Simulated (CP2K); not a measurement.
**CH2NO (SMILES [NH]C=O) at MNDOD**

Aim: the energy change on altering one bond length of CH2NO at MNDOD, from 2 runs. 

Program for the calculation: CP2K 2026.2.

3 further runs of the same task are left out: 2 that didn't finish, 1 set aside as unsound or not needed.

## Step 1: Starting point

CH2NO: 5 atoms, total charge 0, spin state doublet. As SMILES, `[NH]C=O`. The shape is that of a GFN2-xTB optimisation.

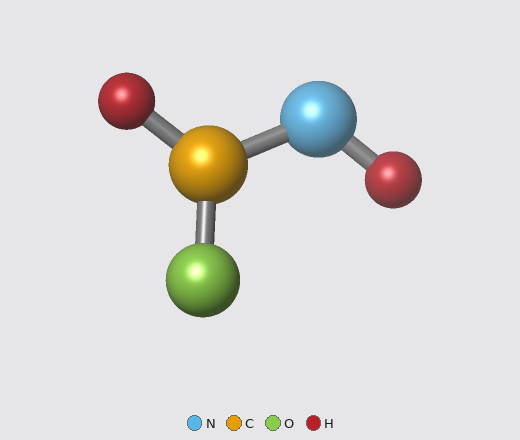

The structure, seen from a chosen angle (nitrogen blue, carbon amber, oxygen green, hydrogen red).

## Step 2: Energy and forces at MNDOD

The input, job.inp:

```
&GLOBAL
  PROJECT_NAME job
  RUN_TYPE ENERGY_FORCE
  PRINT_LEVEL MEDIUM
&END

&FORCE_EVAL
  METHOD Quickstep
  &DFT
    CHARGE 0
    MULTIPLICITY 2
    UKS T
    &QS
      METHOD MNDOD
      EPS_DEFAULT 1.0E-10
      &SE
        &COULOMB
          CUTOFF [angstrom] 50
          RC_RANGE [angstrom] 0
        &END
        &EXCHANGE
          CUTOFF [angstrom] 50
          RC_RANGE [angstrom] 0
        &END
      &END
    &END
    &POISSON
      PERIODIC NONE
      POISSON_SOLVER ANALYTIC
    &END
    &SCF
      SCF_GUESS ATOMIC
      EPS_SCF 1.0E-06
      MAX_SCF 40
      &OT ON
        MINIMIZER DIIS
        PRECONDITIONER FULL_ALL
      &END
      &OUTER_SCF
        EPS_SCF 1.0E-06
        MAX_SCF 5
      &END
    &END
    &PRINT
      &MOMENTS
        PERIODIC F
        REFERENCE COM
        MAX_MOMENT 1
      &END
      &MO_CUBES
        NLUMO 3
        NHOMO -1
        WRITE_CUBE F
      &END
      &HIRSHFELD OFF
      &END
    &END
  &END
  &SUBSYS
    &CELL
      ABC [angstrom] 14.4 13.9 13.5
      PERIODIC NONE
    &END
    &COORD
      UNIT bohr
      N     -1.3080117     0.9850575    -0.5867411
      C      0.7147889     0.0892329     0.4334654
      O      1.0746495    -2.2130394     0.2295072
      H     -2.4716106    -0.2424519    -1.4876869
      H      1.9901840     1.3812008     1.4114553
    &END
    &TOPOLOGY
      &CENTER_COORDINATES
      &END
    &END
  &END
  &PRINT
    &FORCES ON
    &END
  &END
&END
```

On the command line:

```bash
$ OMP_NUM_THREADS=1 cp2k.psmp job.inp > job.out
```

What it wrote:

```text
CP2K| version string:                                       CP2K version 2026.2
[...]
 GLOBAL| Method name                                                        CP2K
[...]
 GLOBAL| Run type                                                   ENERGY_FORCE
[...]
                             - Atoms:                                          5
[...]
                             - Spherical basis functions:                     14
[...]
 Number of electrons:                                                          9
[...]
     1 OT DIIS     0.15E+00    0.0     0.20995346       -22.1394884709 -2.21E+01
[...]
    12 OT DIIS     0.15E+00    0.0     0.00000068       -25.1181142624 -7.33E-10
  *** SCF run converged in    12 steps ***
  Core-core repulsion energy [eV]:                            816.56029450030701
  Core Hamiltonian energy [eV]:                             -1108.97680896518523
  Two-electron integral energy [eV]:                         -782.16426896242183
  Electronic energy [eV]:                                   -1500.05894344639614
  Total energy [eV]:                                         -683.49864894608913
  Atomic reference energy [eV]:                               684.15993481706266
  Heat of formation [kcal/mol]:                                15.24961566636810
[...]
 SE_DIPOLE| Moment [Debye]         -0.03268935      -0.59946260      -0.12648293
 SE_DIPOLE| Derivative [a.u.]       0.00000000       0.00000000       0.00000000
 *** WARNING in qs_scf_post_se.F:140 :: Printing of MO cube files not ***
 *** implemented for Semi-Empirical method.                           ***
 ENERGY| Total FORCE_EVAL ( QS ) energy [hartree]            -25.118114262395014
 FORCES| Atomic forces [hartree/bohr]
 FORCES|   Atom     x               y               z               |f|
 FORCES|      1 -1.22677427E-01  7.29155891E-02 -5.85379211E-02   1.54250194E-01
 FORCES|      2  7.81916344E-02 -1.92323445E-02  4.22392343E-02   9.09283656E-02
 FORCES|      3  3.19705938E-02 -6.45614853E-02  7.04557196E-03   7.23874598E-02
 FORCES|      4  3.44163838E-03  3.60095697E-03  2.65640797E-03   5.64519877E-03
 FORCES|      5  9.07356007E-03  7.27728375E-03  6.59670684E-03   1.33717946E-02
 FORCES| Sum    -2.22044605E-16 -7.77156117E-16  8.32667268E-17
 FORCES| Total atomic force                                       8.12532329E-16
[...]
```

It took 2.7 s on 1 thread of AMD EPYC 7R43 (Zen 3), shared host; peak memory 0.18 GiB.

## Step 3: The distorted shape, same level

The input, job.inp:

```
&GLOBAL
    PROJECT job
    RUN_TYPE ENERGY_FORCE
    PRINT_LEVEL MEDIUM
&END
&FORCE_EVAL
    METHOD Quickstep
    &DFT
        MULTIPLICITY 2
        UKS T
        &QS
            METHOD MNDOD
            EPS_DEFAULT 1.0E-10
            &SE
                &COULOMB
                    CUTOFF [angstrom] 50
                    RC_RANGE [angstrom] 0
                &END
                &EXCHANGE
                    CUTOFF [angstrom] 50
                    RC_RANGE [angstrom] 0
                &END
            &END
        &END
        &POISSON
            PERIODIC NONE
            POISSON_SOLVER ANALYTIC
        &END
        &SCF
            SCF_GUESS ATOMIC
            EPS_SCF 1.0E-06
            MAX_SCF 40
            &OT
                MINIMIZER DIIS
                PRECONDITIONER FULL_ALL
            &END
            &OUTER_SCF
                EPS_SCF 1.0E-06
                MAX_SCF 5
            &END
        &END
        &PRINT
            &MOMENTS
                PERIODIC F
                REFERENCE COM
                MAX_MOMENT 1
            &END
            &MO_CUBES
                NLUMO 3
                NHOMO -1
                WRITE_CUBE F
            &END
            &HIRSHFELD OFF
            &END
        &END
    &END
    &SUBSYS
        &CELL
            ABC 14.4 14.3 13.5
            PERIODIC NONE
        &END
        &COORD
            UNIT bohr
            N     -1.4339771     1.7909388    -0.5153472
            C      0.5888235     0.8951141     0.5048592
            O      1.0746495    -2.2130394     0.2295072
            H     -2.5975760     0.5634294    -1.4162930
            H      1.8642186     2.1870821     1.4828492
        &END
        &TOPOLOGY
            &CENTER_COORDINATES
            &END
        &END
    &END
    &PRINT
        &FORCES ON
        &END
    &END
&END
```

On the command line:

```bash
$ OMP_NUM_THREADS=1 cp2k.psmp -i job.inp > job.out 2>&1
```

What it wrote:

```text
CP2K| version string:                                       CP2K version 2026.2
[...]
 GLOBAL| Method name                                                        CP2K
[...]
 GLOBAL| Run type                                                   ENERGY_FORCE
[...]
                             - Atoms:                                          5
[...]
                             - Spherical basis functions:                     14
[...]
 Number of electrons:                                                          9
[...]
     1 OT DIIS     0.15E+00    0.0     0.19473699       -22.2685079700 -2.23E+01
[...]
    19 OT DIIS     0.15E+00    0.0     0.00000045       -25.0344722804 -3.11E-08
  *** SCF run converged in    19 steps ***
  Core-core repulsion energy [eV]:                            737.12806303865534
  Core Hamiltonian energy [eV]:                             -1098.05029042589786
  Two-electron integral energy [eV]:                         -640.60081496071678
  Electronic energy [eV]:                                   -1418.35069790625630
  Total energy [eV]:                                         -681.22263486760085
  Atomic reference energy [eV]:                               684.15993481706266
  Heat of formation [kcal/mol]:                                67.73575134789004
[...]
 SE_DIPOLE| Moment [Debye]         -0.61266468      -0.43928376      -0.43667189
 SE_DIPOLE| Derivative [a.u.]       0.00000000       0.00000000       0.00000000
 *** WARNING in qs_scf_post_se.F:140 :: Printing of MO cube files not ***
 *** implemented for Semi-Empirical method.                           ***
 ENERGY| Total FORCE_EVAL ( QS ) energy [hartree]            -25.034472283918355
 FORCES| Atomic forces [hartree/bohr]
 FORCES|   Atom     x               y               z               |f|
 FORCES|      1  1.86313317E-02 -2.49720711E-02  6.36035074E-03   3.17991339E-02
 FORCES|      2 -1.82862782E-02 -1.22467652E-01 -3.26709825E-02   1.28062902E-01
 FORCES|      3 -1.69952695E-02  1.62975887E-01  1.93807607E-02   1.65001797E-01
 FORCES|      4  6.14271975E-03  6.45840457E-03  4.76129899E-03   1.01051454E-02
 FORCES|      5  1.05074962E-02 -2.19945684E-02  2.16857200E-03   2.44718455E-02
 FORCES| Sum    -2.77555756E-16  1.94289029E-16 -1.66533454E-16
 FORCES| Total atomic force                                       3.77516643E-16
[...]
```

It took 3.9 s on 1 thread of AMD EPYC 7R43 (Zen 3), shared host; peak memory 0.18 GiB.

## Step 4: Summary of results

Level: MNDOD.

| quantity | value |
| --- | --- |
| first shape: total energy | -25.11811 Eh |
| first shape: dipole moment | 0.61 D |
| first shape: heat of formation at this unrelaxed shape | 15.2 kcal/mol |
| first shape: largest force on an atom | 7.932 eV/Å |
| distorted shape: total energy | -25.03447 Eh |
| distorted shape: dipole moment | 0.87 D |
| distorted shape: heat of formation at this unrelaxed shape | 67.7 kcal/mol |
| distorted shape: largest force on an atom | 8.485 eV/Å |
| energy change with the C2–O3 bond stretched from 1.238 to 1.671 Å | 2.276 eV |

With the C2–O3 bond stretched from 1.238 to 1.671 Å the energy rises by 2.28 eV (52 kcal/mol). The first shape isn't relaxed at this level, so the change isn't measured from a minimum. The largest force (first shape) is 7.93 eV/Å: too large for a shape near rest, so the state or the gradient is in doubt.
